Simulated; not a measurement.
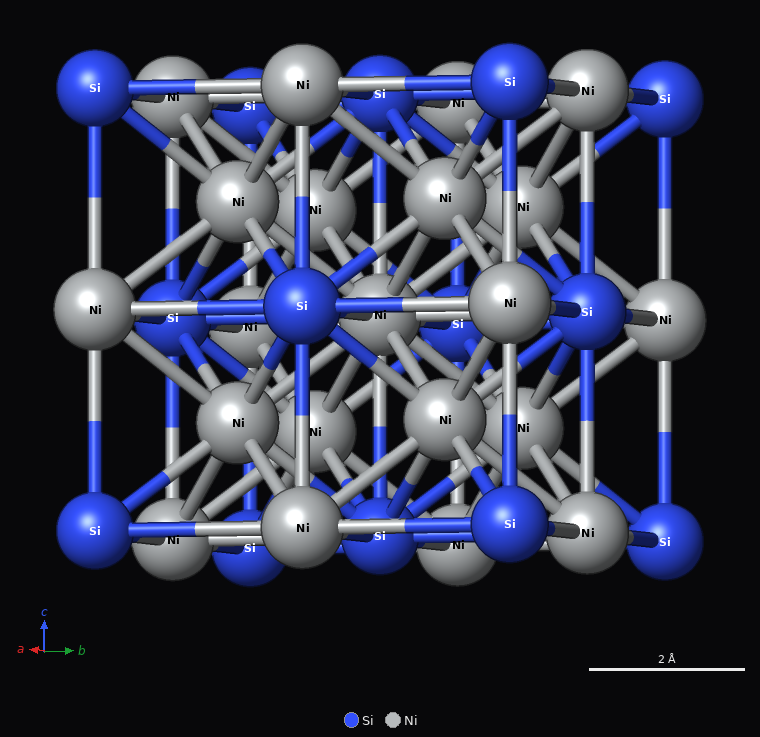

The structure (ball-and-stick view of the cell 4 times as large as that of the calculation, set on its symmetry axes, seen at an oblique angle).

# Single-point calculation of Ni3Si (part 1 of 3)

The run: single-point calculation of Ni3Si (Fm-3m, 4 atoms in the cell). Method and program: DFT r2SCAN, scalar-relativistic, plane waves, PAW, spin-polarised.

The structure was made by swapping elements on the sites of another compound; it need not be a known phase. It belongs to a series of runs on one base structure; here: BiF3 (D0_3) type (Fm-3m, No. 225).

## The input
```yaml
crystal:
  lattice:
    - [0.0, 2.8736914857, 2.8736914857]
    - [2.8736914857, 0.0, 2.8736914857]
    - [2.8736914857, 2.8736914857, 0.0]
  atoms:
    - { symbol: Si, position: [0.0, 0.0, 0.0] }
    - { symbol: Ni, position: [0.5, 0.5, 0.5], spin: 2.0 }
    - { symbol: Ni, position: [0.25, 0.25, 0.25], spin: 2.0 }
    - { symbol: Ni, position: [0.75, 0.75, 0.75], spin: 2.0 }
basis:
  ecutwfc: 500
kpoints:
  mp_grid: { grid: [6, 6, 6] }
hamiltonian:
  xc: r2scan
scf:
  occupations: { method: gaussian, width: 0.1 }
  lower_state_search: "off"
output:
  forces: true
  stress: true
  eigenvalues: true
  populations: true
magnetization:
  spin_polarized: true
```

Hardware: 1 thread of AMD EPYC (Zen 5), 32 GiB of memory available, shared host.

Command:
```bash
dft run input.yaml --threads 1 --pin off --max-ram 3072MiB --backend cpu --events-out ev --progress --plain --runs-dir out
```

## Log
```
Engine: dft, x86_64-unknown-linux-gnu
Pseudopotentials: kind: paw
Pseudopotential: Si, paw, valence charge 4, recommended cutoff 500 eV (meta_gga), Si.paw
Pseudopotential: Ni, paw, valence charge 18, recommended cutoff 500 eV (meta_gga), Ni.paw
Functional definition: r2SCAN
  parameter k0 = 0.174
  parameter k1 = 0.065
  parameter a1 = 4.9479
  exchange = r2scan_x(k0 = k0, k1 = k1, a1 = a1)
  correlation = r2scan_c
Crystal: 4 atoms, lattice volume = 47.462 Å³
Basis set: ecut = 500 eV, 1243 PW (Γ), exchange–correlation on 120×120×120 points (64 copies of the dense FFT grid, shifted against one another)
Bands: 39, of which v1, the nominal top of the filled ones, is band 29 counted from 1 (28 counted from 0)
Symmetry: 48 space group operations
Space group: Fm-3m (ITA 225), of the structure as read, at distance tolerance 3.6e-5 Å
Magnetic group: BNS 225.116 (UNI 1618), of the structure as read, at distance tolerance 3.6e-5 Å
k-points: 16 of 216
Non-local potential: Si, projectors of the file, l = 0: 2, l = 1: 2, l = 2: 2
Non-local potential: Ni, projectors of the file, l = 0: 3, l = 1: 2, l = 2: 3, l = 3: 1
PAW form: soft (Blöchl's): semilocal exchange-correlation on the pseudo side does not see the compensation charge
PAW frozen core: Si, regenerated for the run's functional (the file was generated under x = pbe(κ = 0.804, μ = 0.2195149727645171), c = pbe(β = 0.06672455060314922))
PAW frozen core: Ni, regenerated for the run's functional (the file was generated under x = pbe(κ = 0.804, μ = 0.2195149727645171), c = pbe(β = 0.06672455060314922))
PAW one-centre angular grid: Si, 302 points (default); XC on 160 Gauss nodes
PAW one-centre angular grid: Ni, 590 points (default); XC on 160 Gauss nodes
Initial density: superposition of atomic densities (chi_scale 0.1, normalization cell)
Starting moments: Σ|m| = 6 μB on 3 of 4 sites
Initial wavefunctions: pseudopotential atomic-orbital guess
Functional: x = r2scan, c = r2scan; τ floored in thin density (d = 2e-4 eV/Å³)
```

Cost: the r2SCAN single point behind this (4 atoms in its input) took 13 s of wall time on one thread of AMD EPYC 9R45 (Zen 5). The machine was shared with other jobs. The program was a development build.
